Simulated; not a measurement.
# Simulated STM of Ir(100)-(3x1) missing row

Aim: Tersoff-Hamann images and vacuum spectra of Ir(100)-(3x1) missing row.

Method: plane-wave DFT, PBE, built-in PAW, in the first sound run; inputs show where later runs differ.

## 1. Starting point

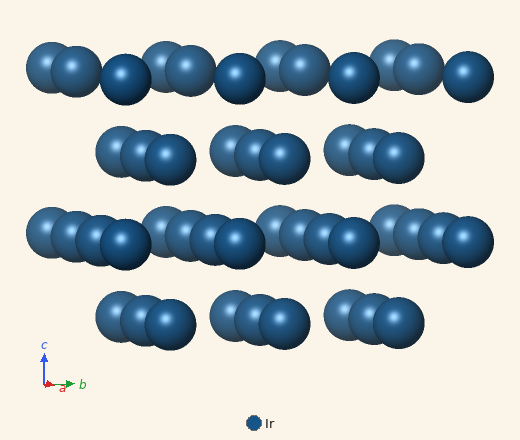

Start, viewed from the side, with the c axis up; iridium blue. 1×3×1 cells are drawn. Some periodic images of atoms are drawn too.

The cell holds 11 atoms: 11 Ir. Cell: a = 8.146 Å, b = 2.715 Å, c = 22.760 Å, α = 90.0°, β = 90.0°, γ = 90.0°. Vacuum lies along c.

## 2. Relaxing the slab

The structure is relaxed first, because levels and dipoles at a surface follow the positions of the outer atoms.

Contents of input.yaml:

```yaml
crystal:
  lattice:
    - [8.1458701193, 0.0, 0.0]
    - [0.0, 2.7152900398, 0.0]
    - [0.0, 0.0, 22.76]
  atoms:
    - { symbol: Ir, position: [0.16666667, 0.5, 0.3734622144] }
    - { symbol: Ir, position: [0.5, 0.5, 0.3734622144] }
    - { symbol: Ir, position: [0.83333333, 0.5, 0.3734622144] }
    - { symbol: Ir, position: [0.0, 0.0, 0.4578207381] }
    - { symbol: Ir, position: [0.33333333, 0.0, 0.4578207381] }
    - { symbol: Ir, position: [0.66666667, 0.0, 0.4578207381] }
    - { symbol: Ir, position: [0.16666667, 0.5, 0.5421792619] }
    - { symbol: Ir, position: [0.5, 0.5, 0.5421792619] }
    - { symbol: Ir, position: [0.83333333, 0.5, 0.5421792619] }
    - { symbol: Ir, position: [0.0, 0.0, 0.6265377856] }
    - { symbol: Ir, position: [0.33333333, 0.0, 0.6265377856] }
kpoints:
  mp_grid: { grid: [4, 10, 1] }
hamiltonian:
  xc: pbe
scf:
  occupations: { method: fermi_dirac, width: 0.1 }
  convergence: { dr2_threshold: 1.0e-08 }
efield:
  axis: 3
  dipole_correction: true
  ramp_position: 0.97
  ramp_width: 0.06
relax:
  f_tol: 0.015
  max_steps: 90
  constraints: [{ sites: [0, 1, 2, 3, 4, 5] }]
output:
  write_potential: true
  write_density: true
  volumetric_format: npy
```

Command:

```
> dft run input.yaml --threads 4 --pin off --max-ram 6144MiB --backend cpu --events-out ev --progress --plain --runs-dir out
```

Numbers of over 12 decimals in the logs are rounded to 6 here.

Output:

```text
Engine: dft, aarch64-unknown-linux-gnu
Pseudopotentials: kind: paw
Pseudopotential: Ir, paw, valence charge 17, recommended cutoff 420 eV (normal), Ir.paw
Functional definition: PBE
  parameter kappa = 0.804
  parameter beta = 0.066725
  exchange = pbe_x(kappa = kappa, mu = beta*pi^2/3)
  correlation = pbe_c(beta = beta)
Crystal: 11 atoms, lattice volume = 503.415 Å³
Basis set: ecut = 420 eV, 9935 PW (Γ), exchange–correlation on 120×40×320 points (8 copies of the dense FFT grid, shifted against one another)
Bands: 113, of which v1, the nominal top of the filled ones, is band 94 counted from 1 (93 counted from 0)
Symmetry: 4 space group operations
Space group: Pmm2 (ITA 25), of the structure as read, at distance tolerance 8.0e-5 Å
k-points: 18 of 40
Non-local potential: Ir, projectors of the file, l = 0: 3, l = 1: 2, l = 2: 2, l = 3: 1
PAW form: soft (Blöchl's): semilocal exchange-correlation on the pseudo side does not see the compensation charge
PAW one-centre angular grid: Ir, 590 points (default); XC on 64 Gauss nodes
Initial density: superposition of atomic densities (neutral atoms: chi_scale 0, normalization atom), corrected by the library's trained network
Initial wavefunctions: pseudopotential atomic-orbital guess
Functional: x = pbe(κ = 0.804, μ = 0.219515), c = pbe(β = 0.066725)
SCF iter   1: F=—  HF=-131280.005494 eV  |F-HF|=—  |Δ(HF+E_count)|=         —  Δρ=6.97e-3  dr2=1.20e0  ethr=1.77e-3  p=0.022 e·Å  D=7.85e-3 V/Å  ΔV_dip=-0.18 eV  dr2_dipole=4.06e-2  V_vac-E_F(+/−)=4.99/5.16 eV  ⟨swp⟩=8.6  Hψ=8945  notcnv=0  defer=25
efield: sawtooth ramp at fractional position 0.9700 (set: `efield.ramp_position`, or a place that a band, a saddle search or an elastic batch's reference lends), width 0.0600; the density the first Hamiltonian is built on has a dipole p = 0.022 e·Å; the dipole correction subtracts the counter field D = 7.85e-3 V/Å, which shifts the + side's vacuum level by -0.18 eV against the − side's; the planar-averaged density in the ramp window peaks in size at 7.4e-6 e/Å³
preconditioner: auto → LDOS  [metal: Δε(μ)=0.007 eV  Ē_g=5.770 eV  σ=0.100 eV  W_gap=0.02  n_scr=72 (ndim 8)  ℏωp=16.5 eV  f_vac=0.605  D(μ)=15.53/eV (n_scr^D=88)  β→1.0]
SCF iter   2: F=—  HF=-131279.981383 eV  |F-HF|=—  |Δ(HF+E_count)|=   2.41e-2  Δρ=3.36e-3  dr2=6.96e-2  ethr=6.44e-4  p=0.033 e·Å  D=1.19e-2 V/Å  ΔV_dip=-0.27 eV  dr2_dipole=4.66e-4  V_vac-E_F(+/−)=5.17/5.44 eV  ⟨swp⟩=2.8  Hψ=3084  notcnv=0  defer=45
SCF iter   3: F=—  HF=-131279.980720 eV  |F-HF|=—  |Δ(HF+E_count)|=   6.63e-4  Δρ=2.05e-3  dr2=4.79e-2  ethr=3.72e-5  p=0.031 e·Å  D=1.13e-2 V/Å  ΔV_dip=-0.26 eV  dr2_dipole=2.83e-4  V_vac-E_F(+/−)=5.15/5.41 eV  ⟨swp⟩=3.0  Hψ=4065  notcnv=0  defer=45
SCF iter   4: F=—  HF=-131279.972583 eV  |F-HF|=—  |Δ(HF+E_count)|=   8.14e-3  Δρ=9.08e-4  dr2=7.91e-3  ethr=2.56e-5  p=0.032 e·Å  D=1.14e-2 V/Å  ΔV_dip=-0.26 eV  dr2_dipole=3.18e-5  V_vac-E_F(+/−)=5.18/5.44 eV  ⟨swp⟩=2.0  Hψ=2693  notcnv=0  defer=45
SCF iter   5: F=—  HF=-131279.971377 eV  |F-HF|=—  |Δ(HF+E_count)|=   1.21e-3  Δρ=1.77e-4  dr2=6.10e-4  ethr=4.23e-6  p=0.032 e·Å  D=1.15e-2 V/Å  ΔV_dip=-0.26 eV  dr2_dipole=5.76e-7  V_vac-E_F(+/−)=5.20/5.47 eV  ⟨swp⟩=2.0  Hψ=2770  notcnv=0  defer=45
SCF iter   6: F=—  HF=-131279.971302 eV  |F-HF|=—  |Δ(HF+E_count)|=   7.49e-5  Δρ=4.08e-5  dr2=2.13e-5  ethr=3.26e-7  p=0.032 e·Å  D=1.15e-2 V/Å  ΔV_dip=-0.26 eV  dr2_dipole=3.25e-8  V_vac-E_F(+/−)=5.21/5.48 eV  ⟨swp⟩=2.7  Hψ=3504  notcnv=0  defer=45
SCF iter   7: F=—  HF=-131279.971275 eV  |F-HF|=—  |Δ(HF+E_count)|=   2.76e-5  Δρ=1.98e-5  dr2=7.10e-6  ethr=1.14e-8  p=0.032 e·Å  D=1.15e-2 V/Å  ΔV_dip=-0.26 eV  dr2_dipole=3.75e-7  V_vac-E_F(+/−)=5.22/5.48 eV  ⟨swp⟩=2.7  Hψ=3426  notcnv=0  defer=45
SCF iter   8: F=—  HF=-131279.970909 eV  |F-HF|=—  |Δ(HF+E_count)|=   3.66e-4  Δρ=7.82e-6  dr2=4.88e-7  ethr=3.80e-9  p=0.032 e·Å  D=1.15e-2 V/Å  ΔV_dip=-0.26 eV  dr2_dipole=3.50e-8  V_vac-E_F(+/−)=5.22/5.48 eV  ⟨swp⟩=2.0  Hψ=2924  notcnv=0  defer=41
SCF iter   9: F=—  HF=-131279.970909 eV  |F-HF|=—  |Δ(HF+E_count)|=   1.48e-7  Δρ=2.94e-6  dr2=7.34e-8  ethr=2.61e-10  p=0.032 e·Å  D=1.15e-2 V/Å  ΔV_dip=-0.26 eV  dr2_dipole=6.46e-9  V_vac-E_F(+/−)=5.22/5.48 eV  ⟨swp⟩=3.4  Hψ=4274  notcnv=0  defer=41
SCF iter  10: F=-131279.970909 eV  HF=-131279.970909 eV  |F-HF|=9.20e-9  |Δ(HF+E_count)|=   9.01e-8  Δρ=8.87e-7  dr2=5.43e-9  ethr=5.35e-12  p=0.032 e·Å  D=1.15e-2 V/Å  ΔV_dip=-0.26 eV  dr2_dipole=1.29e-10  V_vac-E_F(+/−)=5.22/5.48 eV  ⟨swp⟩=8.0  Hψ=15468  notcnv=0
SCF 1 converged in 10 iterations: F = -131279.970909 eV  dr2 = 5.43e-9
  greatest PAW one-centre occupation: 1.000 electrons in one spin orbital (limit 2), on the Ir atom at site 5 (counted from 0), in its partial waves of l = 0
relax step   1: F+E_penalty+E_count = -131279.97090909 eV  Δ(F+E_penalty+E_count) = +0.000e0 eV  max|allowed force component| = 1.040e0 eV/Å  Δτ_max = 0.0000 Å  (10 SCF iters, accepted)
Initial density: handed on by an earlier stage of this run
Initial wavefunctions: those handed on with the density
iter 1 solved again at ethr=1.91e-3 eV; its pass at ethr=3.10e-3 eV (dr2=3.57e0 eV) is discarded
SCF iter   1: F=—  HF=-131280.179046 eV  |F-HF|=—  |Δ(HF+E_count)|=         —  Δρ=1.13e-2  dr2=3.08e0  ethr=1.91e-3  p=0.032 e·Å  D=1.15e-2 V/Å  ΔV_dip=-0.26 eV  dr2_dipole=7.99e-1  V_vac-E_F(+/−)=5.19/5.45 eV  ⟨swp⟩=1.1  Hψ=7231  notcnv=0  defer=28
efield: sawtooth ramp at fractional position 0.9700 (set: `efield.ramp_position`, or a place that a band, a saddle search or an elastic batch's reference lends), width 0.0600; the density the first Hamiltonian is built on has a dipole p = 0.032 e·Å; the dipole correction subtracts the counter field D = 1.15e-2 V/Å, which shifts the + side's vacuum level by -0.26 eV against the − side's; the planar-averaged density in the ramp window peaks in size at 1.5e-6 e/Å³
preconditioner: auto → LDOS  [metal: Δε(μ)=0.019 eV  Ē_g=5.998 eV  σ=0.100 eV  W_gap=0.05  n_scr=72 (ndim 8)  ℏωp=16.5 eV  f_vac=0.613  D(μ)=15.53/eV (n_scr^D=88)  β→1.0]
SCF iter   2: F=—  HF=-131280.106498 eV  |F-HF|=—  |Δ(HF+E_count)|=   7.25e-2  Δρ=4.12e-3  dr2=1.92e-1  ethr=1.65e-3  p=0.043 e·Å  D=1.56e-2 V/Å  ΔV_dip=-0.36 eV  dr2_dipole=7.01e-3  V_vac-E_F(+/−)=5.19/5.54 eV  ⟨swp⟩=2.3  Hψ=3313  notcnv=0  defer=29
SCF iter   3: F=—  HF=-131280.086752 eV  |F-HF|=—  |Δ(HF+E_count)|=   1.97e-2  Δρ=2.54e-3  dr2=7.11e-2  ethr=1.03e-4  p=0.033 e·Å  D=1.20e-2 V/Å  ΔV_dip=-0.27 eV  dr2_dipole=4.11e-4  V_vac-E_F(+/−)=5.24/5.51 eV  ⟨swp⟩=2.5  Hψ=3951  notcnv=0  defer=33
[...]
SCF iter   8: F=—  HF=-131280.162127 eV  |F-HF|=—  |Δ(HF+E_count)|=   2.60e-7  Δρ=2.63e-6  dr2=5.22e-8  ethr=2.49e-10  p=0.032 e·Å  D=1.16e-2 V/Å  ΔV_dip=-0.26 eV  dr2_dipole=1.98e-9  V_vac-E_F(+/−)=5.25/5.51 eV  ⟨swp⟩=2.3  Hψ=3184  notcnv=0  defer=44
SCF iter   9: F=-131280.162128 eV  HF=-131280.162128 eV  |F-HF|=6.40e-8  |Δ(HF+E_count)|=   3.78e-7  Δρ=8.58e-7  dr2=9.81e-9  ethr=5.35e-12  p=0.032 e·Å  D=1.17e-2 V/Å  ΔV_dip=-0.27 eV  dr2_dipole=2.63e-10  V_vac-E_F(+/−)=5.25/5.51 eV  ⟨swp⟩=10.7  Hψ=14912  notcnv=0
SCF 3 converged in 9 iterations: F = -131280.162128 eV  dr2 = 9.81e-9
relax step   3: F+E_penalty+E_count = -131280.16212775 eV  Δ(F+E_penalty+E_count) = -9.506e-2 eV  max|allowed force component| = 2.656e-1 eV/Å  Δτ_max = 0.0783 Å  (9 SCF iters, accepted)
[...]
relax step   4: F+E_penalty+E_count = -131280.16508669 eV  Δ(F+E_penalty+E_count) = -2.959e-3 eV  max|allowed force component| = 3.334e-2 eV/Å  Δτ_max = 0.0092 Å  (7 SCF iters, accepted)
SCF iter   1: F=—  HF=-131280.165793 eV  |F-HF|=—  |Δ(HF+E_count)|=         —  Δρ=2.47e-4  dr2=5.46e-4  ethr=7.99e-6  p=0.032 e·Å  D=1.15e-2 V/Å  ΔV_dip=-0.26 eV  dr2_dipole=1.20e-4  V_vac-E_F(+/−)=5.25/5.51 eV  ⟨swp⟩=2.0  Hψ=3589  notcnv=0  defer=45
efield: sawtooth ramp at fractional position 0.9700 (set: `efield.ramp_position`, or a place that a band, a saddle search or an elastic batch's reference lends), width 0.0600; the density the first Hamiltonian is built on has a dipole p = 0.032 e·Å; the dipole correction subtracts the counter field D = 1.15e-2 V/Å, which shifts the + side's vacuum level by -0.26 eV against the − side's; the planar-averaged density in the ramp window peaks in size at 2.2e-6 e/Å³
preconditioner: auto → LDOS  [metal: Δε(μ)=0.021 eV  Ē_g=5.893 eV  σ=0.100 eV  W_gap=0.05  n_scr=72 (ndim 8)  ℏωp=16.5 eV  f_vac=0.609  D(μ)=15.81/eV (n_scr^D=96)  β→1.0]
SCF iter   2: F=—  HF=-131280.165762 eV  |F-HF|=—  |Δ(HF+E_count)|=   3.15e-5  Δρ=1.37e-4  dr2=2.24e-4  ethr=2.92e-7  p=0.032 e·Å  D=1.15e-2 V/Å  ΔV_dip=-0.26 eV  dr2_dipole=1.57e-6  V_vac-E_F(+/−)=5.25/5.51 eV  ⟨swp⟩=3.3  Hψ=4186  notcnv=0  defer=45
SCF iter   3: F=—  HF=-131280.165721 eV  |F-HF|=—  |Δ(HF+E_count)|=   4.10e-5  Δρ=4.53e-5  dr2=2.58e-5  ethr=1.20e-7  p=0.032 e·Å  D=1.15e-2 V/Å  ΔV_dip=-0.26 eV  dr2_dipole=6.30e-7  V_vac-E_F(+/−)=5.25/5.51 eV  ⟨swp⟩=2.1  Hψ=2985  notcnv=0  defer=45
SCF iter   4: F=—  HF=-131280.165759 eV  |F-HF|=—  |Δ(HF+E_count)|=   3.86e-5  Δρ=1.00e-5  dr2=8.16e-7  ethr=1.38e-8  p=0.032 e·Å  D=1.15e-2 V/Å  ΔV_dip=-0.26 eV  dr2_dipole=2.34e-8  V_vac-E_F(+/−)=5.25/5.51 eV  ⟨swp⟩=2.7  Hψ=3388  notcnv=0  defer=45
SCF iter   5: F=—  HF=-131280.165343 eV  |F-HF|=—  |Δ(HF+E_count)|=   4.17e-4  Δρ=3.25e-6  dr2=9.86e-8  ethr=4.36e-10  p=0.032 e·Å  D=1.15e-2 V/Å  ΔV_dip=-0.26 eV  dr2_dipole=2.98e-9  V_vac-E_F(+/−)=5.25/5.51 eV  ⟨swp⟩=2.7  Hψ=3760  notcnv=0  defer=45
SCF iter   6: F=—  HF=-131280.165343 eV  |F-HF|=—  |Δ(HF+E_count)|=   1.60e-7  Δρ=1.26e-6  dr2=1.40e-8  ethr=5.27e-11  p=0.032 e·Å  D=1.15e-2 V/Å  ΔV_dip=-0.26 eV  dr2_dipole=3.84e-10  V_vac-E_F(+/−)=5.25/5.51 eV  ⟨swp⟩=2.2  Hψ=3045  notcnv=0  defer=45
SCF iter   7: F=-131280.165343 eV  HF=-131280.165343 eV  |F-HF|=7.16e-9  |Δ(HF+E_count)|=   3.93e-8  Δρ=3.82e-7  dr2=1.00e-9  ethr=5.35e-12  p=0.032 e·Å  D=1.15e-2 V/Å  ΔV_dip=-0.26 eV  dr2_dipole=2.37e-12  V_vac-E_F(+/−)=5.25/5.51 eV  ⟨swp⟩=9.9  Hψ=14028  notcnv=0
SCF 5 converged in 7 iterations: F = -131280.165343 eV  dr2 = 1.00e-9
relax step   5: F+E_penalty+E_count = -131280.16534274 eV  Δ(F+E_penalty+E_count) = -2.560e-4 eV  max|allowed force component| = 3.685e-3 eV/Å  Δτ_max = 0.0054 Å  (7 SCF iters, accepted)
NSCF: frozen V_eff on 18 k-points
the band table was solved once a step of the walk had ended and its energy, with any forces and stress, was formed, with the checks that follow a solve (10580 applications of the Hamiltonian). They found nothing against the state; the energy, forces and stress were not computed again (output.eigenvalues in the input reference)
WARN: The output density's exchange-correlation potential varies sharply where the density is thin. Do not read a vacuum level from v_tot or v_xc, or from such a field of the output density. On a cell that repeats whose density bears no net charge and no dipole along the vacuum's axis use v_es (v_loc + v_h of the components); under efield.dipole_correction with no amplitude use v_es + v_field, which holds any externa [...]
SCF converged after 7 iterations
Free energy (F): -131280.165343 eV
Harris-Foulkes:  -131280.165343 eV  (|F-HF|=7.16e-9)
Internal energy: -131279.649301 eV  (E = F + TS)
E sigma→0 (E₀):  -131279.907322 eV
Entropy (-TS):   -0.516042 eV (-46.913 meV/atom)
Fermi energy:    4.213723 eV
Dipole field:    D = 0.011516 V/Å  (p = 0.032038 e·Å, saw-weighted, corrected)
Work function:   Φ+ = 5.2500 eV   Φ− = 5.5121 eV
Levels:          The Fermi level and band energies are counted from a zero that moves with the ramp; work functions are not
--- Per-component energies (eV) ---
  E_band       = -4839.298204
  E_kinetic    = 6833.329380
  E_local      = -269934.893939  (includes V_loc(G=0)·N_el)
  E_nonlocal   = 805.983029
  E_hartree    = 131644.723600
  E_xc         = -2933.496924
  E_vxc        = -3281.463860  (∫ρ·V_xc dr)
  E_paw        = -101458.396184  (= ΣΔE_a)
  E_vpaw       = -2552.293242  (= ΣTr[D̂ρ^β])
  E_aug_tail   = 0.000640  (compensation charges beyond the density's cutoff)
  E_efield     = 0.000184  (sawtooth field / dipole correction)
  E_vefield    = 0.589180  (∫n·V_field dr)
  E_ewald      = 103763.100913
  E_smearing   = -0.516042  (= −TS)
  E_closure    = -0.000000  (closes the sum)
  Σ components = -131280.165343   (vs F -131280.165343, Δ=0.00e0)
--- Forces (eV/Å), atoms counted from 1 ---
  atom   1  Ir     0.00000000     0.00000000     0.84135120
  atom   2  Ir    -0.03362547     0.00000000     0.55115762
  atom   3  Ir     0.03362547     0.00000000     0.55115762
  atom   4  Ir    -0.27155165    -0.00000000    -0.71920568
  atom   5  Ir     0.27155165    -0.00000000    -0.71920568
  atom   6  Ir     0.00000000    -0.00000000    -0.49589981
  atom   7  Ir     0.00000000     0.00000000     0.00184011
  atom   8  Ir     0.00218548    -0.00000000    -0.00368537
  atom   9  Ir    -0.00218548     0.00000000    -0.00368537
  atom  10  Ir    -0.00321278     0.00000000    -0.00190635
  atom  11  Ir     0.00321278    -0.00000000    -0.00190635
  max |Σ_I F_I| component: 1.20e-5 eV/Å
--- Band table (eV; the first three rows and the last of 18) ---
  k-point 0: bands = [... 90 lower, 3.7562, 3.7851, 3.9519, 4.0158, 4.1423, 4.2631, 4.5162, 4.5574, ... 15 higher]
  k-point 1: bands = [... 90 lower, 3.5329, 3.6981, 3.9424, 3.9494, 4.1103, 4.2676, 4.3673, 4.4313, ... 15 higher]
  k-point 2: bands = [... 90 lower, 3.4002, 3.5519, 3.6683, 3.9179, 3.9325, 4.2132, 4.2194, 4.3839, ... 15 higher]
  k-point 17: bands = [... 90 lower, 4.5973, 4.7149, 4.9683, 4.9888, 5.2637, 5.4665, 5.8033, 5.9424, ... 15 higher]
--- Relaxed structure (5 steps of the walk, 5 accepted, 0 SCFs on fresh bases) ---
  F+E_penalty+E_count = -131280.16534274 eV   max|allowed force component| = 3.685e-3 eV/Å
  atoms:
    - { symbol: Ir, position: [0.166667, 0.500000, 0.3734622144] }
    - { symbol: Ir, position: [0.500000, 0.500000, 0.3734622144] }
    - { symbol: Ir, position: [0.833333, 0.500000, 0.3734622144] }
    - { symbol: Ir, position: [1.6666666607429387e-9, 0.0, 0.4578207381] }
    - { symbol: Ir, position: [0.333333, 0.0, 0.4578207381] }
    - { symbol: Ir, position: [0.666667, 0.0, 0.4578207381] }
    - { symbol: Ir, position: [0.166667, 0.500000, 0.540243] }
    - { symbol: Ir, position: [0.506782, 0.500000, 0.545267] }
    - { symbol: Ir, position: [0.826551, 0.500000, 0.545267] }
    - { symbol: Ir, position: [0.00384488, -2.2911881525465933e-18, 0.621614] }
    - { symbol: Ir, position: [0.329488, -2.29118815254657e-18, 0.621614] }
```

Wall time 2.4 min (4 threads of Arm Neoverse V1, shared host); peak memory 1.7 GiB; 9.3 min of CPU time.

The steps of the relaxation:

```
step  energy less that of the first step (eV)  largest force component (eV/Å)
   1                                   0.0000                          1.0404
   2                                  -0.0962                          1.2522
   3                                  -0.1912                          0.2656
   4                                  -0.1942                          0.0333
   5                                  -0.1944                          0.0037
```

Forces are held to the 4 operations that the run works with; a distortion that breaks them can't arise in this run.

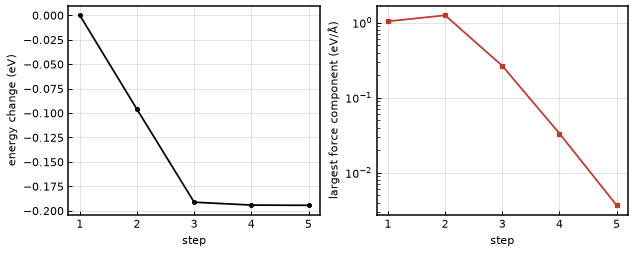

Energy and largest force along the relaxation.

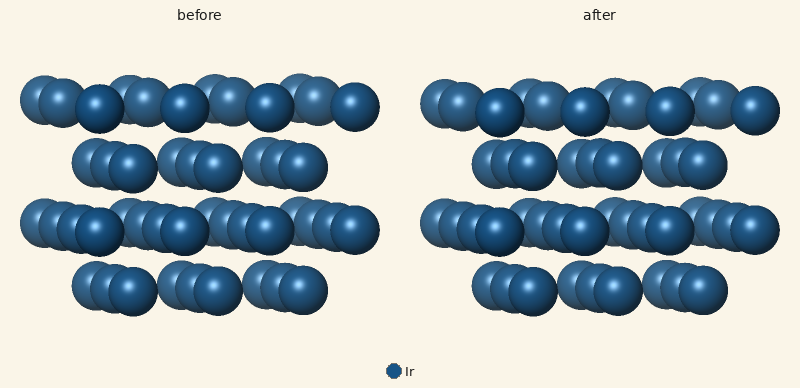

The structure before and after the relaxation, drawn at the same scale.

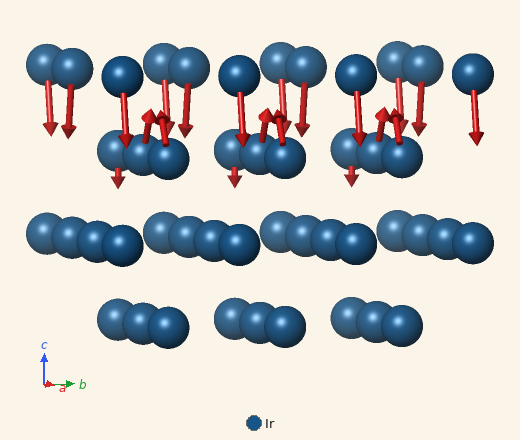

Displacements in the relaxation, exaggerated; the longest in the cell stands for 0.12 Å. 1×3×1 cells are drawn. Some periodic images of atoms are drawn too.

The atoms that moved most (Å):

```
atom      dx     dy      dz  length
Ir10   0.031  0.000  -0.112   0.116
Ir11  -0.031  0.000  -0.112   0.116
 Ir8   0.055  0.000   0.070   0.089
 Ir9  -0.055  0.000   0.070   0.089
 Ir7   0.000  0.000  -0.044   0.044
```

This step gave:

- energy at zero smearing: -131279.9073 eV
- work function, upper face: 5.250 eV
- work function, lower face: 5.512 eV
- dipole along the normal: 0.03204 e·Å
- step between the vacuum levels: -0.2621 eV

The relaxation took 5 steps and lowered the energy by 0.19 eV; the largest force on the free atoms ends at 0.0037 eV/Å.

The work function of the upper face is 5.25 eV.

(Continued in part 2 of 3.)

[Logs are printed without paths, hosts, clocks, repeated set-up lines and the standing remarks that a program may print on its own settings, such as how far it seeks lower states.]

[Hosts, paths, dates, database ids (printed as entryN), source tags and the programs' standing remarks are cut or masked in the printed files.]
